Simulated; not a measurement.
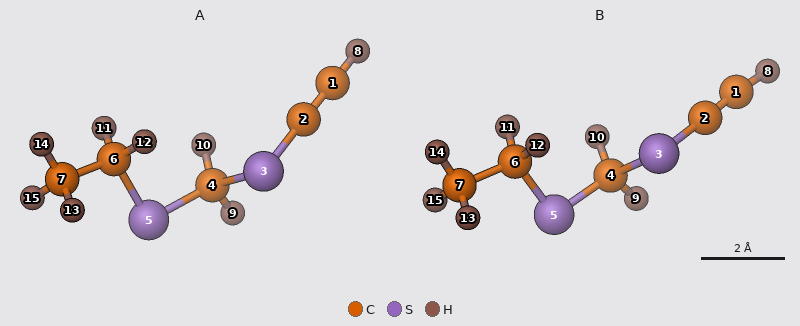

Two geometries of C$_{5}$H$_{8}$S$_{2}$, drawn at one scale. One is the start of a relaxation, the other its converged end. The picture is a ball-and-stick view, seen from a free direction.

Theory: RKS PBE/6-31G. (no spin polarisation; force threshold 0.015 eV/Å; at most 40 steps)

Which geometry has the lower energy?

Answer. Structure A is the relaxed one. The run was meant to prepare an end point of a later path (torsion) calculation, from a guessed geometry; whether the relaxed structure still is that end point isn't judged here. H8 moves most after the best rigid fit: 0.66 Å. By element the largest moves are H 0.66 Å, S 0.45 Å, C 0.32 Å. Among the contacts that change: S3–C4 1.821 → 1.946 Å, S5–C6 1.803 → 1.911 Å, C4–S5 1.751 → 1.857 Å, C2–S3 1.661 → 1.751 Å. Among the angles between lasting bonds that change: H9–C4–H10 106.0° → 111.1°, C2–C1–H8 174.6° → 179.7°, S3–C4–S5 116.4° → 111.5°. Among other motions, groups turn about S3–C4 by about 20°. The energy falls by 23.0 kcal/mol in 12 geometry steps. The largest force component goes from 11 to 0.014 eV/Å. The run took about 2.3 core-minutes on a shared host.
